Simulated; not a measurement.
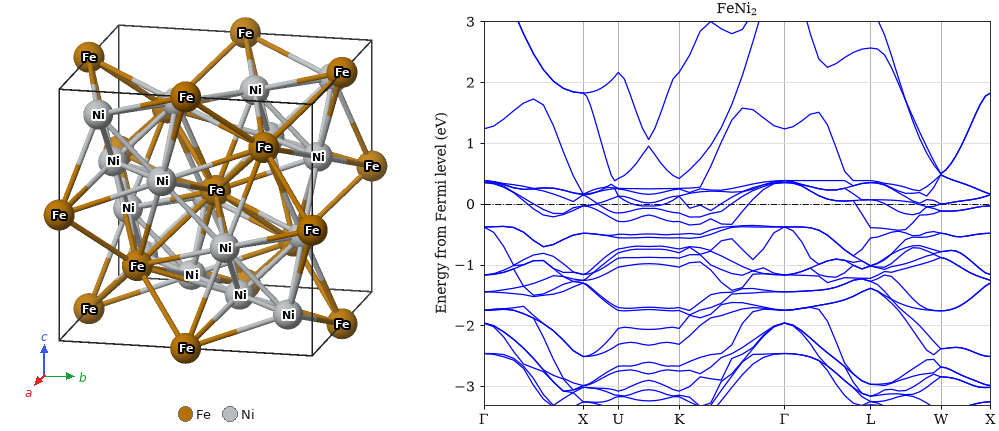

Band structure, beside the structure. Energies are counted from the Fermi level. The path runs straight from each named point to the next.

System: FeNi₂, space group Fd-3m, 6 atoms in the cell.

Method: DFT with r2SCAN, PAW plane waves, no spin polarisation, 9×9×9 k mesh, 500 eV cutoff.

Question: Does this material conduct, going by its bands?

Answer: A metal: bands cross the Fermi level along this path.

Question: By band count a gap could open at this filling. What closes it?

Answer: The last band that the electron count would fill rises to 0.35 eV above the Fermi level at Γ, leaving holes there, and the next band dips to 0.11 eV below it between K and Γ, holding electrons: an overlap of 0.46 eV.

The run has no spin polarisation, so a magnetic state may lie lower. The structure was built from a prototype or by substitution, so it need not be a known phase. The cell is at 17 GPa in this functional.

Timing: the run behind this (6 atoms in its input) needed 49 s (wall time) on one thread of Intel Xeon 6975P-C (Granite Rapids). Command: `dft run input.yaml --threads 1 --pin off --max-ram 2560MiB --backend cpu --events-out ev --progress --plain --runs-dir out`. The host was shared, and the program was a development build.
